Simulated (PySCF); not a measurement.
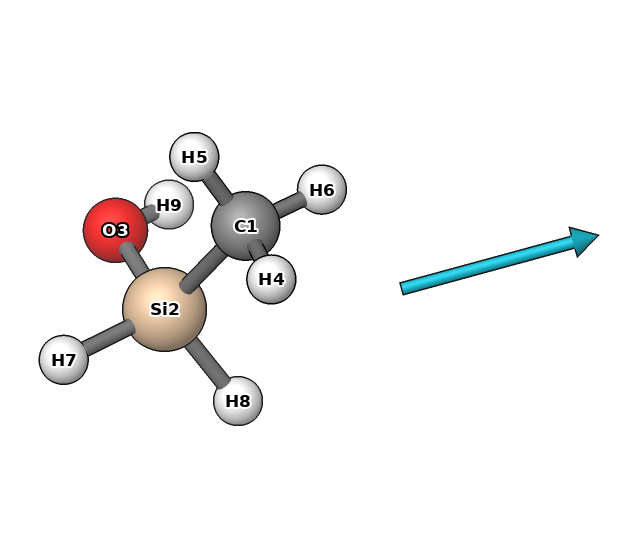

The arrow beside the molecule shows the direction of the dipole moment, from the negative to the positive end (its length means nothing). Computed geometry: PBE0-D3(BJ)/def2-SVP optimisation. No frequency run is at hand to confirm it as a minimum. Method: PBE0/pcSseg-1 in acetone (IEF-PCM) (PySCF 2.14.0).

### Estimate the dipole moment.

2.12 D; it points from the side of H7 to the side of H6 (the outermost atoms at the two ends).

The PBE0/pcSseg-1 NMR shielding run behind this (9 atoms in its input) needed 3.5 s of wall time on one thread of Intel Xeon 6975P-C, with a peak memory of 0.44 GiB. The host was shared, so the time is rough.
